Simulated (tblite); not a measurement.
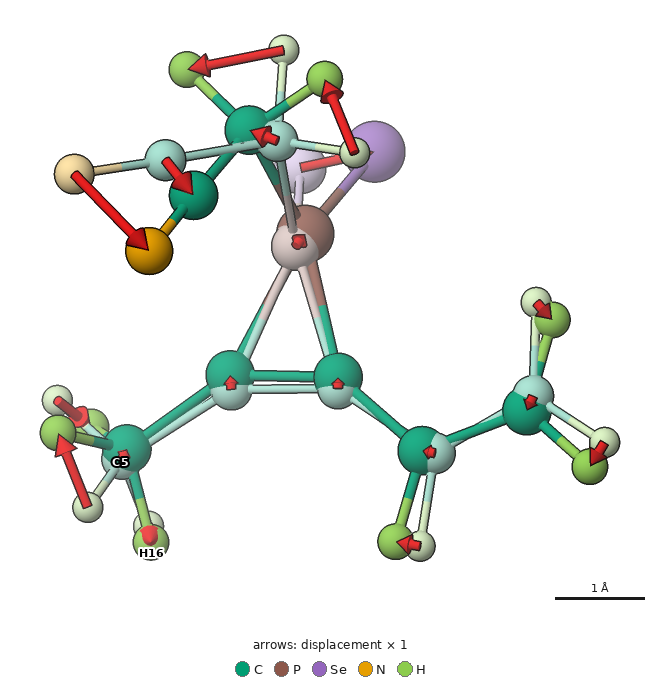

A relaxation of C$_{7}$H$_{8}$NPSe. The starting structure is drawn faded, the final one solid; red arrows show the displacements, at their true length. The two geometries are superimposed by the best rigid fit.

The picture is a ball-and-stick view, seen at a tilt.

Computed with GFN2-xTB geometry optimisation, gas phase in tblite 0.8.0. 

Question: What happened in the run?

Answer: The energy falls by 77.5 kJ/mol in 156 geometry steps. The largest move after the best rigid fit is that of the N atom, 1.31 Å. By element the largest moves are N 1.31 Å, H 1.13 Å, Se 0.86 Å, C 0.56 Å, P 0.21 Å. Among the contacts that change: P–Se 1.997 → 2.094 Å, C–P 1.794 → 1.876 Å, C–C 1.480 → 1.424 Å, C–C 1.509 → 1.468 Å. Among the angles between lasting bonds that change: C–P–Se 115.5° → 128.7°, C–P–C 122.9° → 109.9°, H–C–H 114.7° → 108.0°. Among other motions, torsion angles change about C–P by about 55°, C–C by about 40°.
